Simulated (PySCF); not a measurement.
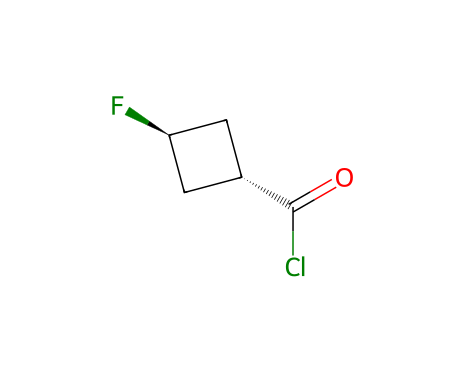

2D structure.

**Give its SMILES.**

O=C(Cl)[C@H]1C[C@H](F)C1

**What is the molecular formula?**

C5H6ClFO.

**An optimisation with GFN2-xTB gave a structure of which point group?**

C1.

More results for the same structure follow; atom numbers are the same in all pictures, views and colours differ. The geometry was computed by an optimisation with GFN2-xTB. No frequency run is at hand to confirm it as a minimum.

## Spin–spin coupling

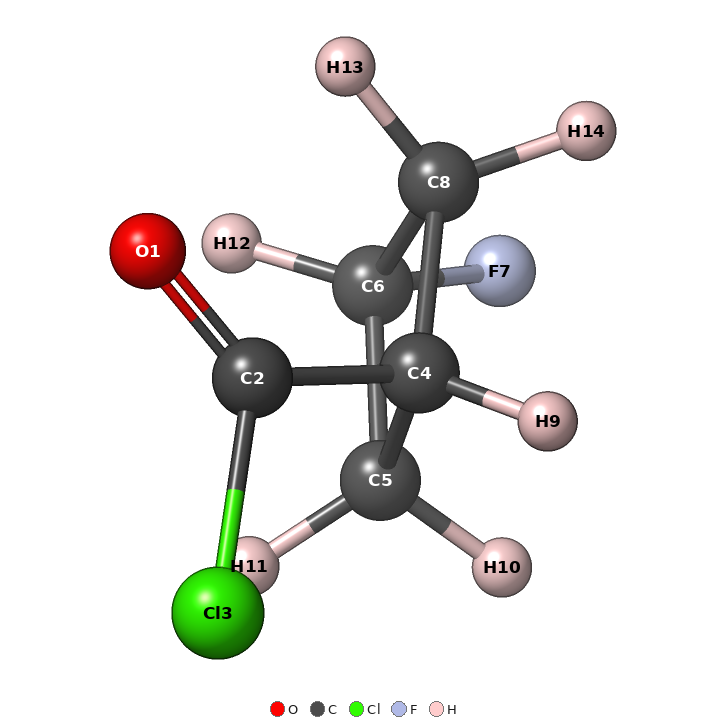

No frequency run is at hand to confirm it as a minimum. Method: B3LYP/pcJ-1 indirect spin-spin coupling, non-relativistic, gas phase (PySCF 2.14.0). Isotopes: 13C, 19F, 1H, 17O.

Give the spin–spin coupling constants of these pairs, with the number of bonds between them: C6/F7, C5/F7, F7/C8, C4/F7, F7/H10, F7/H14, F7/H11, F7/H13.

```
   pair  bonds apart  J (Hz)
 C6, F7            1  −258.3
 C5, F7            2    24.8
 F7, C8            2    24.1
 C4, F7            3    10.4
F7, H10            3    26.3
F7, H14            3    26.9
F7, H11            3    12.3
F7, H13            3    13.4
```

Density functionals are unreliable for couplings to fluorine, so those rows may be far off.

## Quadrupole coupling

No frequency run is at hand to confirm it as a minimum. Electric field gradients from the ground-state density, B3LYP/pcJ-1 (PySCF 2.14.0), non-relativistic apart from any core potentials.

Give the largest field-gradient component, the quadrupole coupling constant and the asymmetry for 17O at O1 (Q = −25.6 mb), 35Cl at Cl3 (Q = −81.7 mb), 2H at H9 (Q = 2.86 mb), 2H at H10 (Q = 2.86 mb).

```
atom  V_zz (a.u.)  e²qQ/h (MHz)     η
  O1       −1.606          9.66  0.50
 Cl3        3.183         −61.1  0.30
  H9        0.291         0.196  0.06
 H10        0.300         0.201  0.02
```

## Dipole moment

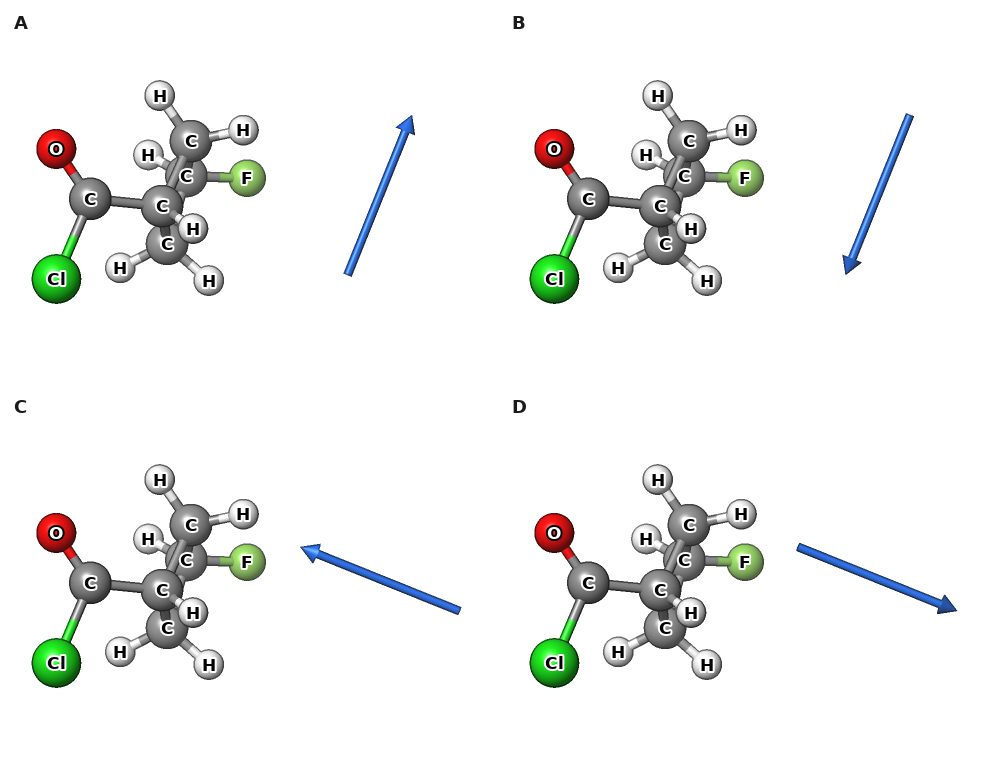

The same molecule four times, each with an arrow. No frequency run is at hand to confirm it as a minimum. Method: B3LYP/pcJ-1, gas phase (PySCF 2.14.0).

**Which arrow points along the dipole moment, from the negative to the positive end?**

D. The dipole moment is 1.38 D.

Time and hardware: the B3LYP/pcJ-1 indirect spin-spin coupling run behind this (14 atoms in its input) took 1.9 min of wall time on one thread (processor not recorded).
